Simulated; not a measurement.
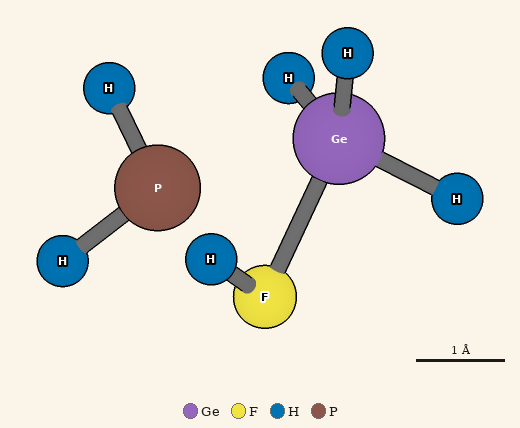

**Figure 1.** The input geometry (ball-and-stick view, seen at a tilt). Sticks mark near contacts. Bond lengths as drawn: F–Ge 2.06 Å, F–H 1.18 Å, Ge–H 1.53 to 1.54 Å and H–P 1.43 to 1.44 Å.

Molecular dynamics of GePH₆F (part 1 of 3)

GePH₆F, computed with RKS PBE0/def2-SVPD.

It belongs to a series of runs on one base structure; here: dynamics from the highest image of the converged band.

What the program printed
```
Engine: dft, aarch64-unknown-linux-gnu
Functional definition: PBE0
  parameter a = 0.25
  parameter kappa = 0.804
  parameter beta = 0.06672455060314922
  exchange = (1 - a)*pbe_x(kappa = kappa, mu = beta*pi^2/3) + a*exact_x
  correlation = pbe_c(beta = beta)
1354 factors; integrals over basis functions are off by at most 3.5e-4 eV
mean field evaluation 1: about -68592.7859 eV, gradient 3.3e1 eV
mean field evaluation 2: about -68588.5414 eV, gradient 6.3e1 eV
mean field evaluation 4: about -68594.5146 eV, gradient 2.0e0 eV
mean field evaluation 8: about -68594.5252 eV, gradient 7.5e-2 eV
mean field -68594.52526745 eV, -2520.8023085398 hartree, gradient 3.6e-5 eV, S^2 0.000000; 0 other end points of the search recorded, 0 dependent functions left out
the calculation of the forces begins
reference -68594.52530199 eV, -2520.8023098091 hartree; 31, 31 occupied and 102, 102 virtual orbitals, 1354 factors
md step     0: t =     0.00 fs  T =   100.0 K  F+E_penalty+E_count = -68594.52526745 eV  E_kin = 0.090482 eV  conserved = -68594.43478545 eV  (26 SCF iters)
these checks for a lower state are left out or cut short: starts, cluster_reference, orbital_swaps, neighbouring_geometries, increment
1354 factors; integrals over basis functions are off by at most 3.7e-4 eV
mean field evaluation 16: about -68594.5177 eV, gradient 1.2e0 eV
mean field -68594.52395605 eV, -2520.8022603466 hartree, gradient 5.9e-5 eV, S^2 0.000000; 0 other end points of the search recorded, 0 dependent functions left out
the calculation of the forces begins
reference -68594.52399062 eV, -2520.8022616168 hartree; 31, 31 occupied and 102, 102 virtual orbitals, 1354 factors
md step     1: t =     0.50 fs  T =    98.6 K  F+E_penalty+E_count = -68594.52395605 eV  E_kin = 0.089178 eV  conserved = -68594.43477817 eV  (26 SCF iters)
[... from here on the SCF iterations and repeated set-up lines of each step are left out, up to the last step ...]
md step     2: t =     1.00 fs  T =    94.6 K  F+E_penalty+E_count = -68594.52035064 eV  E_kin = 0.085603 eV  conserved = -68594.43474730 eV  (25 SCF iters)
md step     3: t =     1.50 fs  T =    88.7 K  F+E_penalty+E_count = -68594.51495059 eV  E_kin = 0.080252 eV  conserved = -68594.43469822 eV  (25 SCF iters)
md step     4: t =     2.00 fs  T =    81.7 K  F+E_penalty+E_count = -68594.50854764 eV  E_kin = 0.073909 eV  conserved = -68594.43463850 eV  (25 SCF iters)
md step     5: t =     2.50 fs  T =    74.6 K  F+E_penalty+E_count = -68594.50209636 eV  E_kin = 0.067517 eV  conserved = -68594.43457931 eV  (25 SCF iters)
md step     6: t =     3.00 fs  T =    68.5 K  F+E_penalty+E_count = -68594.49654004 eV  E_kin = 0.062008 eV  conserved = -68594.43453202 eV  (24 SCF iters)
md step     7: t =     3.50 fs  T =    64.2 K  F+E_penalty+E_count = -68594.49263233 eV  E_kin = 0.058126 eV  conserved = -68594.43450589 eV  (25 SCF iters)
md step     8: t =     4.00 fs  T =    62.2 K  F+E_penalty+E_count = -68594.49079308 eV  E_kin = 0.056287 eV  conserved = -68594.43450574 eV  (25 SCF iters)
md step     9: t =     4.50 fs  T =    62.4 K  F+E_penalty+E_count = -68594.49103428 eV  E_kin = 0.056504 eV  conserved = -68594.43453059 eV  (25 SCF iters)
md step    10: t =     5.00 fs  T =    64.5 K  F+E_penalty+E_count = -68594.49297451 eV  E_kin = 0.058400 eV  conserved = -68594.43457410 eV  (25 SCF iters)
md step    11: t =     5.50 fs  T =    67.8 K  F+E_penalty+E_count = -68594.49593740 eV  E_kin = 0.061311 eV  conserved = -68594.43462617 eV  (25 SCF iters)
md step    12: t =     6.00 fs  T =    71.2 K  F+E_penalty+E_count = -68594.49910845 eV  E_kin = 0.064433 eV  conserved = -68594.43467560 eV  (25 SCF iters)
md step    13: t =     6.50 fs  T =    74.0 K  F+E_penalty+E_count = -68594.50171105 eV  E_kin = 0.066999 eV  conserved = -68594.43471227 eV  (25 SCF iters)
md step    14: t =     7.00 fs  T =    75.6 K  F+E_penalty+E_count = -68594.50316364 eV  E_kin = 0.068434 eV  conserved = -68594.43472971 eV  (27 SCF iters)
md step    15: t =     7.50 fs  T =    75.7 K  F+E_penalty+E_count = -68594.50318583 eV  E_kin = 0.068460 eV  conserved = -68594.43472542 eV  (27 SCF iters)
md step    16: t =     8.00 fs  T =    74.2 K  F+E_penalty+E_count = -68594.50184044 eV  E_kin = 0.067140 eV  conserved = -68594.43470091 eV  (26 SCF iters)
md step    17: t =     8.50 fs  T =    71.7 K  F+E_penalty+E_count = -68594.49951068 eV  E_kin = 0.064850 eV  conserved = -68594.43466074 eV  (27 SCF iters)
md step    18: t =     9.00 fs  T =    68.8 K  F+E_penalty+E_count = -68594.49682594 eV  E_kin = 0.062214 eV  conserved = -68594.43461242 eV  (27 SCF iters)
md step    19: t =     9.50 fs  T =    66.3 K  F+E_penalty+E_count = -68594.49455052 eV  E_kin = 0.059987 eV  conserved = -68594.43456343 eV  (27 SCF iters)
md step    20: t =    10.00 fs  T =    65.1 K  F+E_penalty+E_count = -68594.49346205 eV  E_kin = 0.058941 eV  conserved = -68594.43452126 eV  (28 SCF iters)
md step    21: t =    10.50 fs  T =    66.0 K  F+E_penalty+E_count = -68594.49423408 eV  E_kin = 0.059742 eV  conserved = -68594.43449202 eV  (27 SCF iters)
md step    22: t =    11.00 fs  T =    69.5 K  F+E_penalty+E_count = -68594.49734021 eV  E_kin = 0.062861 eV  conserved = -68594.43447905 eV  (27 SCF iters)
md step    23: t =    11.50 fs  T =    75.7 K  F+E_penalty+E_count = -68594.50299325 eV  E_kin = 0.068509 eV  conserved = -68594.43448379 eV  (27 SCF iters)
md step    24: t =    12.00 fs  T =    84.7 K  F+E_penalty+E_count = -68594.51112147 eV  E_kin = 0.076616 eV  conserved = -68594.43450510 eV  (27 SCF iters)
md step    25: t =    12.50 fs  T =    96.0 K  F+E_penalty+E_count = -68594.52138569 eV  E_kin = 0.086846 eV  conserved = -68594.43453972 eV  (27 SCF iters)
md step    26: t =    13.00 fs  T =   109.0 K  F+E_penalty+E_count = -68594.53323268 eV  E_kin = 0.098650 eV  conserved = -68594.43458303 eV  (27 SCF iters)
md step    27: t =    13.50 fs  T =   123.1 K  F+E_penalty+E_count = -68594.54597631 eV  E_kin = 0.111348 eV  conserved = -68594.43462871 eV  (27 SCF iters)
md step    28: t =    14.00 fs  T =   137.3 K  F+E_penalty+E_count = -68594.55889868 eV  E_kin = 0.124229 eV  conserved = -68594.43466934 eV  (26 SCF iters)
md step    29: t =    14.50 fs  T =   151.0 K  F+E_penalty+E_count = -68594.57136032 eV  E_kin = 0.136662 eV  conserved = -68594.43469873 eV  (27 SCF iters)
md step    30: t =    15.00 fs  T =   163.8 K  F+E_penalty+E_count = -68594.58290192 eV  E_kin = 0.148190 eV  conserved = -68594.43471184 eV  (27 SCF iters)
md step    31: t =    15.50 fs  T =   175.3 K  F+E_penalty+E_count = -68594.59332637 eV  E_kin = 0.158621 eV  conserved = -68594.43470548 eV  (27 SCF iters)
md step    32: t =    16.00 fs  T =   185.7 K  F+E_penalty+E_count = -68594.60274599 eV  E_kin = 0.168066 eV  conserved = -68594.43467964 eV  (27 SCF iters)
md step    33: t =    16.50 fs  T =   195.6 K  F+E_penalty+E_count = -68594.61158097 eV  E_kin = 0.176943 eV  conserved = -68594.43463792 eV  (27 SCF iters)
md step    34: t =    17.00 fs  T =   205.5 K  F+E_penalty+E_count = -68594.62050174 eV  E_kin = 0.185915 eV  conserved = -68594.43458697 eV  (27 SCF iters)
md step    35: t =    17.50 fs  T =   216.4 K  F+E_penalty+E_count = -68594.63031975 eV  E_kin = 0.195783 eV  conserved = -68594.43453639 eV  (26 SCF iters)
md step    36: t =    18.00 fs  T =   229.2 K  F+E_penalty+E_count = -68594.64183923 eV  E_kin = 0.207343 eV  conserved = -68594.43449616 eV  (27 SCF iters)
md step    37: t =    18.50 fs  T =   244.5 K  F+E_penalty+E_count = -68594.65570152 eV  E_kin = 0.221227 eV  conserved = -68594.43447463 eV  (27 SCF iters)
md step    38: t =    19.00 fs  T =   262.8 K  F+E_penalty+E_count = -68594.67225559 eV  E_kin = 0.237779 eV  conserved = -68594.43447624 eV  (26 SCF iters)
md step    39: t =    19.50 fs  T =   284.0 K  F+E_penalty+E_count = -68594.69148889 eV  E_kin = 0.256988 eV  conserved = -68594.43450050 eV  (27 SCF iters)
md step    40: t =    20.00 fs  T =   307.8 K  F+E_penalty+E_count = -68594.71303607 eV  E_kin = 0.278494 eV  conserved = -68594.43454180 eV  (26 SCF iters)
md step    41: t =    20.50 fs  T =   333.4 K  F+E_penalty+E_count = -68594.73626427 eV  E_kin = 0.301673 eV  conserved = -68594.43459119 eV  (25 SCF iters)
md step    42: t =    21.00 fs  T =   360.0 K  F+E_penalty+E_count = -68594.76041035 eV  E_kin = 0.325771 eV  conserved = -68594.43463922 eV  (26 SCF iters)
md step    43: t =    21.50 fs  T =   386.9 K  F+E_penalty+E_count = -68594.78473146 eV  E_kin = 0.350054 eV  conserved = -68594.43467718 eV  (26 SCF iters)
md step    44: t =    22.00 fs  T =   413.3 K  F+E_penalty+E_count = -68594.80863646 eV  E_kin = 0.373936 eV  conserved = -68594.43470037 eV  (26 SCF iters)
md step    45: t =    22.50 fs  T =   438.8 K  F+E_penalty+E_count = -68594.83176704 eV  E_kin = 0.397060 eV  conserved = -68594.43470689 eV  (26 SCF iters)
md step    46: t =    23.00 fs  T =   463.4 K  F+E_penalty+E_count = -68594.85402690 eV  E_kin = 0.419329 eV  conserved = -68594.43469825 eV  (25 SCF iters)
md step    47: t =    23.50 fs  T =   487.3 K  F+E_penalty+E_count = -68594.87556173 eV  E_kin = 0.440884 eV  conserved = -68594.43467785 eV  (26 SCF iters)
md step    48: t =    24.00 fs  T =   510.7 K  F+E_penalty+E_count = -68594.89670756 eV  E_kin = 0.462057 eV  conserved = -68594.43465081 eV  (25 SCF iters)
md step    49: t =    24.50 fs  T =   534.1 K  F+E_penalty+E_count = -68594.91791837 eV  E_kin = 0.483296 eV  conserved = -68594.43462205 eV  (26 SCF iters)
md step    50: t =    25.00 fs  T =   558.2 K  F+E_penalty+E_count = -68594.93968757 eV  E_kin = 0.505091 eV  conserved = -68594.43459678 eV  (25 SCF iters)
md step    51: t =    25.50 fs  T =   583.4 K  F+E_penalty+E_count = -68594.96246616 eV  E_kin = 0.527887 eV  conserved = -68594.43457917 eV  (26 SCF iters)
md step    52: t =    26.00 fs  T =   610.1 K  F+E_penalty+E_count = -68594.98658778 eV  E_kin = 0.552014 eV  conserved = -68594.43457355 eV  (25 SCF iters)
md step    53: t =    26.50 fs  T =   638.4 K  F+E_penalty+E_count = -68595.01220279 eV  E_kin = 0.577620 eV  conserved = -68594.43458256 eV  (26 SCF iters)
md step    54: t =    27.00 fs  T =   668.2 K  F+E_penalty+E_count = -68595.03923549 eV  E_kin = 0.604628 eV  conserved = -68594.43460709 eV  (25 SCF iters)
md step    55: t =    27.50 fs  T =   699.3 K  F+E_penalty+E_count = -68595.06737063 eV  E_kin = 0.632725 eV  conserved = -68594.43464548 eV  (25 SCF iters)
md step    56: t =    28.00 fs  T =   731.0 K  F+E_penalty+E_count = -68595.09607720 eV  E_kin = 0.661383 eV  conserved = -68594.43469374 eV  (25 SCF iters)
md step    57: t =    28.50 fs  T =   762.5 K  F+E_penalty+E_count = -68595.12466931 eV  E_kin = 0.689923 eV  conserved = -68594.43474603 eV  (25 SCF iters)
md step    58: t =    29.00 fs  T =   793.1 K  F+E_penalty+E_count = -68595.15239697 eV  E_kin = 0.717602 eV  conserved = -68594.43479534 eV  (26 SCF iters)
md step    59: t =    29.50 fs  T =   822.0 K  F+E_penalty+E_count = -68595.17855415 eV  E_kin = 0.743719 eV  conserved = -68594.43483550 eV  (25 SCF iters)
md step    60: t =    30.00 fs  T =   848.5 K  F+E_penalty+E_count = -68595.20258029 eV  E_kin = 0.767720 eV  conserved = -68594.43486073 eV  (25 SCF iters)
md step    61: t =    30.50 fs  T =   872.3 K  F+E_penalty+E_count = -68595.22414191 eV  E_kin = 0.789273 eV  conserved = -68594.43486851 eV  (26 SCF iters)
md step    62: t =    31.00 fs  T =   893.3 K  F+E_penalty+E_count = -68595.24317310 eV  E_kin = 0.808314 eV  conserved = -68594.43485866 eV  (26 SCF iters)
md step    63: t =    31.50 fs  T =   911.8 K  F+E_penalty+E_count = -68595.25987554 eV  E_kin = 0.825042 eV  conserved = -68594.43483325 eV  (26 SCF iters)
md step    64: t =    32.00 fs  T =   928.2 K  F+E_penalty+E_count = -68595.27468287 eV  E_kin = 0.839886 eV  conserved = -68594.43479643 eV  (26 SCF iters)
md step    65: t =    32.50 fs  T =   943.2 K  F+E_penalty+E_count = -68595.28819895 eV  E_kin = 0.853446 eV  conserved = -68594.43475283 eV  (25 SCF iters)
md step    66: t =    33.00 fs  T =   957.6 K  F+E_penalty+E_count = -68595.30112146 eV  E_kin = 0.866414 eV  conserved = -68594.43470767 eV  (25 SCF iters)
md step    67: t =    33.50 fs  T =   972.0 K  F+E_penalty+E_count = -68595.31415440 eV  E_kin = 0.879487 eV  conserved = -68594.43466774 eV  (25 SCF iters)
md step    68: t =    34.00 fs  T =   987.2 K  F+E_penalty+E_count = -68595.32790827 eV  E_kin = 0.893269 eV  conserved = -68594.43463945 eV  (25 SCF iters)
md step    69: t =    34.50 fs  T =  1003.7 K  F+E_penalty+E_count = -68595.34280217 eV  E_kin = 0.908174 eV  conserved = -68594.43462812 eV  (25 SCF iters)
md step    70: t =    35.00 fs  T =  1021.6 K  F+E_penalty+E_count = -68595.35898543 eV  E_kin = 0.924349 eV  conserved = -68594.43463594 eV  (25 SCF iters)
md step    71: t =    35.50 fs  T =  1040.7 K  F+E_penalty+E_count = -68595.37630527 eV  E_kin = 0.941644 eV  conserved = -68594.43466161 eV  (25 SCF iters)
md step    72: t =    36.00 fs  T =  1060.6 K  F+E_penalty+E_count = -68595.39433468 eV  E_kin = 0.959635 eV  conserved = -68594.43469927 eV  (25 SCF iters)
md step    73: t =    36.50 fs  T =  1080.6 K  F+E_penalty+E_count = -68595.41246585 eV  E_kin = 0.977726 eV  conserved = -68594.43473976 eV  (25 SCF iters)
md step    74: t =    37.00 fs  T =  1100.0 K  F+E_penalty+E_count = -68595.43005503 eV  E_kin = 0.995282 eV  conserved = -68594.43477254 eV  (25 SCF iters)
md step    75: t =    37.50 fs  T =  1118.2 K  F+E_penalty+E_count = -68595.44659121 eV  E_kin = 1.011804 eV  conserved = -68594.43478761 eV  (25 SCF iters)
md step    76: t =    38.00 fs  T =  1135.1 K  F+E_penalty+E_count = -68595.46185142 eV  E_kin = 1.027073 eV  conserved = -68594.43477858 eV  (25 SCF iters)
md step    77: t =    38.50 fs  T =  1150.8 K  F+E_penalty+E_count = -68595.47599719 eV  E_kin = 1.041252 eV  conserved = -68594.43474528 eV  (25 SCF iters)
md step    78: t =    39.00 fs  T =  1165.8 K  F+E_penalty+E_count = -68595.48957499 eV  E_kin = 1.054880 eV  conserved = -68594.43469455 eV  (25 SCF iters)
md step    79: t =    39.50 fs  T =  1181.2 K  F+E_penalty+E_count = -68595.50340803 eV  E_kin = 1.068770 eV  conserved = -68594.43463809 eV  (25 SCF iters)
md step    80: t =    40.00 fs  T =  1197.8 K  F+E_penalty+E_count = -68595.51840768 eV  E_kin = 1.083817 eV  conserved = -68594.43459024 eV  (25 SCF iters)
md step    81: t =    40.50 fs  T =  1216.6 K  F+E_penalty+E_count = -68595.53535727 eV  E_kin = 1.100797 eV  conserved = -68594.43456043 eV  (25 SCF iters)
md step    82: t =    41.00 fs  T =  1238.0 K  F+E_penalty+E_count = -68595.55475039 eV  E_kin = 1.120196 eV  conserved = -68594.43455394 eV  (25 SCF iters)
md step    83: t =    41.50 fs  T =  1262.3 K  F+E_penalty+E_count = -68595.57671696 eV  E_kin = 1.142149 eV  conserved = -68594.43456839 eV  (25 SCF iters)
md step    84: t =    42.00 fs  T =  1289.2 K  F+E_penalty+E_count = -68595.60105182 eV  E_kin = 1.166454 eV  conserved = -68594.43459800 eV  (25 SCF iters)
md step    85: t =    42.50 fs  T =  1318.1 K  F+E_penalty+E_count = -68595.62730125 eV  E_kin = 1.192664 eV  conserved = -68594.43463676 eV  (25 SCF iters)
md step    86: t =    43.00 fs  T =  1348.5 K  F+E_penalty+E_count = -68595.65485785 eV  E_kin = 1.220178 eV  conserved = -68594.43468010 eV  (25 SCF iters)
md step    87: t =    43.50 fs  T =  1379.6 K  F+E_penalty+E_count = -68595.68303116 eV  E_kin = 1.248305 eV  conserved = -68594.43472588 eV  (25 SCF iters)
md step    88: t =    44.00 fs  T =  1410.6 K  F+E_penalty+E_count = -68595.71108552 eV  E_kin = 1.276313 eV  conserved = -68594.43477235 eV  (25 SCF iters)
md step    89: t =    44.50 fs  T =  1440.6 K  F+E_penalty+E_count = -68595.73826729 eV  E_kin = 1.303450 eV  conserved = -68594.43481733 eV  (25 SCF iters)
md step    90: t =    45.00 fs  T =  1468.8 K  F+E_penalty+E_count = -68595.76384506 eV  E_kin = 1.328988 eV  conserved = -68594.43485688 eV  (25 SCF iters)
md step    91: t =    45.50 fs  T =  1494.5 K  F+E_penalty+E_count = -68595.78718128 eV  E_kin = 1.352297 eV  conserved = -68594.43488411 eV  (25 SCF iters)
md step    92: t =    46.00 fs  T =  1517.4 K  F+E_penalty+E_count = -68595.80783662 eV  E_kin = 1.372944 eV  conserved = -68594.43489244 eV  (25 SCF iters)
md step    93: t =    46.50 fs  T =  1537.1 K  F+E_penalty+E_count = -68595.82567529 eV  E_kin = 1.390798 eV  conserved = -68594.43487716 eV  (25 SCF iters)
md step    94: t =    47.00 fs  T =  1554.0 K  F+E_penalty+E_count = -68595.84093311 eV  E_kin = 1.406094 eV  conserved = -68594.43483904 eV  (25 SCF iters)
md step    95: t =    47.50 fs  T =  1568.7 K  F+E_penalty+E_count = -68595.85420297 eV  E_kin = 1.419418 eV  conserved = -68594.43478519 eV  (25 SCF iters)
md step    96: t =    48.00 fs  T =  1582.2 K  F+E_penalty+E_count = -68595.86632191 eV  E_kin = 1.431594 eV  conserved = -68594.43472784 eV  (25 SCF iters)
md step    97: t =    48.50 fs  T =  1595.3 K  F+E_penalty+E_count = -68595.87818161 eV  E_kin = 1.443501 eV  conserved = -68594.43468018 eV  (25 SCF iters)
md step    98: t =    49.00 fs  T =  1609.0 K  F+E_penalty+E_count = -68595.89052276 eV  E_kin = 1.455871 eV  conserved = -68594.43465196 eV  (25 SCF iters)
md step    99: t =    49.50 fs  T =  1623.7 K  F+E_penalty+E_count = -68595.90378193 eV  E_kin = 1.469135 eV  conserved = -68594.43464694 eV  (25 SCF iters)
md step   100: t =    50.00 fs  T =  1639.4 K  F+E_penalty+E_count = -68595.91803349 eV  E_kin = 1.483371 eV  conserved = -68594.43466279 eV  (25 SCF iters)
md step   101: t =    50.50 fs  T =  1655.9 K  F+E_penalty+E_count = -68595.93302714 eV  E_kin = 1.498334 eV  conserved = -68594.43469297 eV  (25 SCF iters)
md step   102: t =    51.00 fs  T =  1672.8 K  F+E_penalty+E_count = -68595.94828767 eV  E_kin = 1.513558 eV  conserved = -68594.43472992 eV  (25 SCF iters)
md step   103: t =    51.50 fs  T =  1689.2 K  F+E_penalty+E_count = -68595.96323269 eV  E_kin = 1.528466 eV  conserved = -68594.43476666 eV  (25 SCF iters)
md step   104: t =    52.00 fs  T =  1704.7 K  F+E_penalty+E_count = -68595.97727956 eV  E_kin = 1.542482 eV  conserved = -68594.43479799 eV  (25 SCF iters)
md step   105: t =    52.50 fs  T =  1718.7 K  F+E_penalty+E_count = -68595.98992841 eV  E_kin = 1.555109 eV  conserved = -68594.43481948 eV  (25 SCF iters)
md step   106: t =    53.00 fs  T =  1730.7 K  F+E_penalty+E_count = -68596.00082755 eV  E_kin = 1.565999 eV  conserved = -68594.43482863 eV  (25 SCF iters)
md step   107: t =    53.50 fs  T =  1740.7 K  F+E_penalty+E_count = -68596.00982067 eV  E_kin = 1.574998 eV  conserved = -68594.43482305 eV  (25 SCF iters)
md step   108: t =    54.00 fs  T =  1748.6 K  F+E_penalty+E_count = -68596.01698269 eV  E_kin = 1.582180 eV  conserved = -68594.43480250 eV  (25 SCF iters)
md step   109: t =    54.50 fs  T =  1754.9 K  F+E_penalty+E_count = -68596.02262869 eV  E_kin = 1.587860 eV  conserved = -68594.43476879 eV  (25 SCF iters)
md step   110: t =    55.00 fs  T =  1760.1 K  F+E_penalty+E_count = -68596.02728402 eV  E_kin = 1.592557 eV  conserved = -68594.43472744 eV  (25 SCF iters)
md step   111: t =    55.50 fs  T =  1764.9 K  F+E_penalty+E_count = -68596.03159896 eV  E_kin = 1.596912 eV  conserved = -68594.43468704 eV  (25 SCF iters)
md step   112: t =    56.00 fs  T =  1770.0 K  F+E_penalty+E_count = -68596.03621444 eV  E_kin = 1.601558 eV  conserved = -68594.43465684 eV  (25 SCF iters)
```

Cost: the PBE0/def2-SVPD dynamics run behind this (9 atoms in its input) took 7.1 min on 4 threads of Arm Neoverse V1, with a peak memory of 0.34 GiB. The command was `dft run input.yaml --threads 4 --pin off --max-ram 5120MiB --backend cpu --events-out ev --progress --plain --runs-dir out`. The host was shared, and the program was a development build.
